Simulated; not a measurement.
AsGaH$_{5}$N (SMILES N[AsH][GaH2])

Input

```
crystal:
  periodic: [false, false, false]
  atoms:
    - {symbol: N, position_ang: [-0.403315, 1.508045, -0.762341]}
    - {symbol: As, position_ang: [-1.237525, 0.095686, 0.135621]}
    - {symbol: Ga, position_ang: [0.608429, -1.420875, 0.495852]}
    - {symbol: H, position_ang: [0.579343, 1.357923, -0.947372]}
    - {symbol: H, position_ang: [-0.870204, 1.657014, -1.646894]}
    - {symbol: H, position_ang: [-1.070201, 0.637589, 1.556719]}
    - {symbol: H, position_ang: [1.881879, -1.294909, -0.424528]}
    - {symbol: H, position_ang: [0.511594, -2.540473, 1.592954]}
basis:
  gaussian: {orbitals: def2-TZVPP}
hamiltonian: {xc: pbe0, dispersion: d4}
output: {orbitals: {seedname: orbitals}}
```

Run with:

```sh
dft run in.yaml --threads 4 --pin off --events-out ev --progress --plain --max-ram 10444MiB
```

Geometry: PBE0-D4/def2-TZVP.

Computed with RKS PBE0-D4/def2-TZVPP.

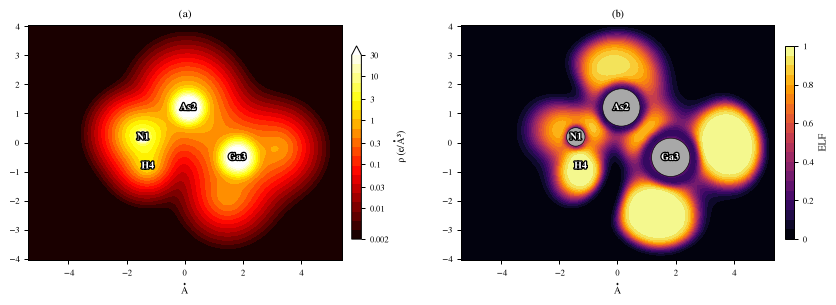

Figure 1. (a) total electron density; (b) electron localisation function on the plane of atoms N1, As2 and Ga3. Grey discs cover the atomic cores in the ELF map.

**Interpret the plot.**

- The section cuts through N, As, Ga and H sites.
- As–N (1.87 Å): ρ at the midpoint is about 0.99 e/Å³; the ELF peaks at about 0.85 between the atoms: a polar covalent bond.
- Ga–As (2.42 Å): ρ at the midpoint is about 0.58 e/Å³; the ELF peaks at about 0.85 between the atoms; a covalent bond.
- N–H (1.01 Å): ρ is about 2.9 e/Å³ halfway; the ELF climbs to about 1 towards the hydrogen, as it does in any bond to H: an ordinary covalent bond to hydrogen.

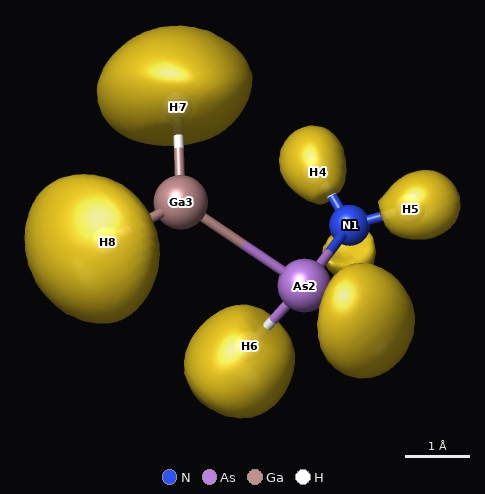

Figure 2. Isosurface of the ELF at 0.9 (yellow), seen at a tilt. Only the valence region is drawn (cores and ρ < 0.01 e/Å³ removed).

**What do the ELF domains correspond to?**

The ELF exceeds this value in five regions around hydrogen nuclei, one lobe on As, pointing away from the bonds (lone pairs) and one lobe on N, pointing away from the bonds (lone pairs).

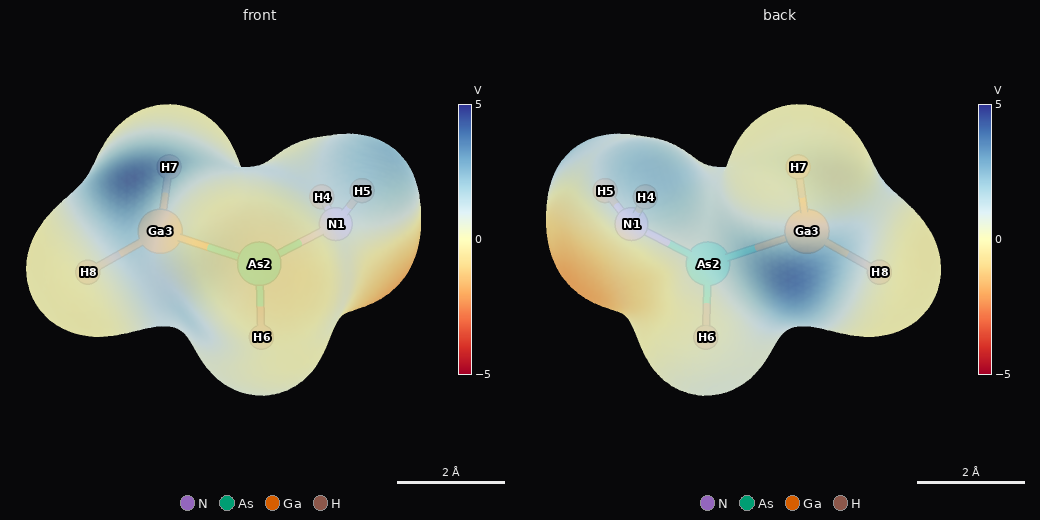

Figure 3. The molecular electrostatic potential painted on the density surface at 0.004 e/bohr³, seen from the front and from behind; red is negative and blue positive.

**Where is the surface potential most negative and most positive?**

The most negative region (about −1.9 V) lies over N1, the most positive (about +4.1 V) over Ga3. N1 is a likely acceptor of a hydrogen bond.

Time and hardware: the PBE0-D4/def2-TZVPP single point behind this (8 atoms in its input) needed 2.4 s (wall time) on 4 threads of Arm Neoverse V1. The host was shared, and the program was a development build.
